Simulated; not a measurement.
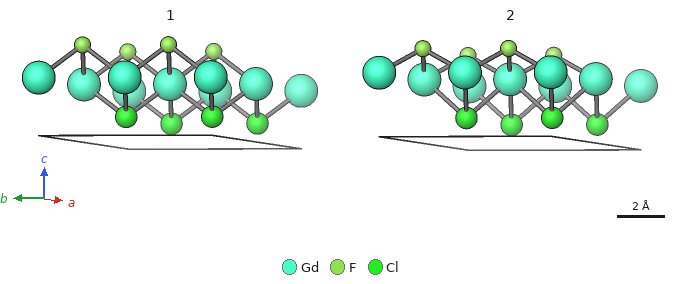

Two geometries of a slab of composition GdClF (coarse preliminary run), drawn at one scale. One is the start of a relaxation, the other its converged end. A ball-and-stick model of the 2 × 2 repeat of the cell, outlined in the plane, without the vacuum, seen from a free direction.

Method: DFT PBE+D3(BJ), scalar-relativistic, plane waves, PAW. Set-up: plane-wave cutoff 420 eV; k-point mesh 6 × 6 × 1; occupations gaussian; smearing width 0.1 eV; collinear spin; cell and atoms relaxed; force threshold 0.05 eV/Å; at most 80 steps.

Which geometry has the lower energy?

Structure 2 is the relaxed one. After 2 accepted moves (3 points after the start) the energy has fallen by 0.522 eV per cell of the calculation. Largest force component: 3.3 eV/Å at the start, 0.013 eV/Å at the end. The SCF was repeated once at an unchanged geometry on a basis and grid sized afresh for the cell, which shifted the energy by 0.5 meV per cell of the calculation at most. The largest move relative to the cell and the layer's centre is that of the Gd atom, 0.21 Å along the normal (+c). By element the largest moves are Gd 0.21 Å, F 0.16 Å, Cl 0.05 Å. In the plane the drawn cell goes a 7.411 → 7.390 Å (−0.3 %), b 7.411 → 7.390 Å (−0.3 %). Near-neighbour distances that change, for instance: F–Gd 2.618 → 2.417 Å, Cl–Gd 2.618 → 2.772 Å. Bond angles that change, for instance: F–Gd–Cl 180.0° → 168.3°, Gd–F–Gd 90.1° → 99.7°, F–Gd–F 90.1° → 99.7°.

Run time: the PBE+D3(BJ) cell relaxation behind this (3 atoms in its input) took 40 s on 4 threads of Arm Neoverse N1, with a peak memory of 0.73 GiB. Launch command: `dft run input.yaml --threads 4 --pin off --max-ram 10240MiB --backend cpu --events-out ev --progress --plain --runs-dir out`. The host was shared, and the program was a development build.
